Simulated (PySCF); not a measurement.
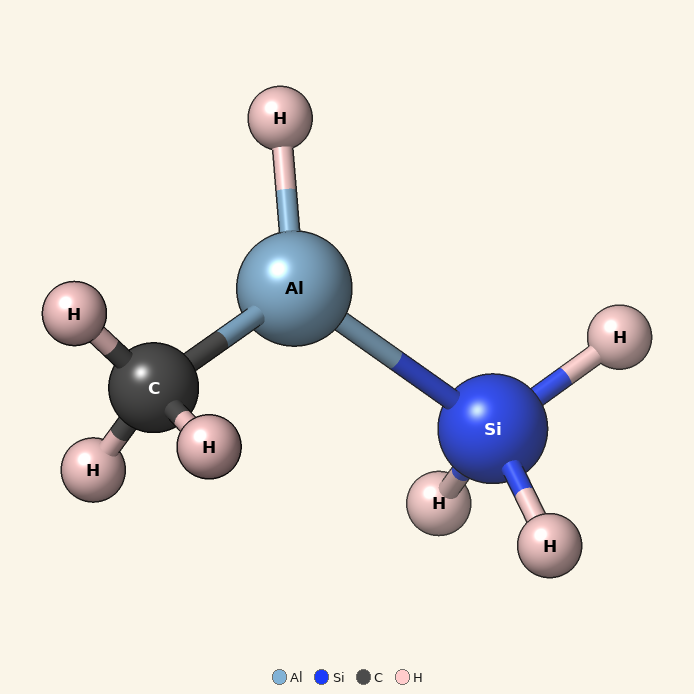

Computed geometry: PBE0-D4/def2-TZVP optimisation. No frequency run is at hand to confirm it as a minimum. Level of theory: RKS r2SCAN-D4/def2-TZVPP, density fitting (PySCF 2.14.0).

Give the dispersion correction at this level.

Answer. −3.8 kJ/mol.

Run time: a run of the r2SCAN-D4/def2-TZVPP calculation behind this (10 atoms in its input) took 12 s of wall time on 4 threads of Intel Xeon 6975P-C. The host was shared with other jobs, which can slow a run.
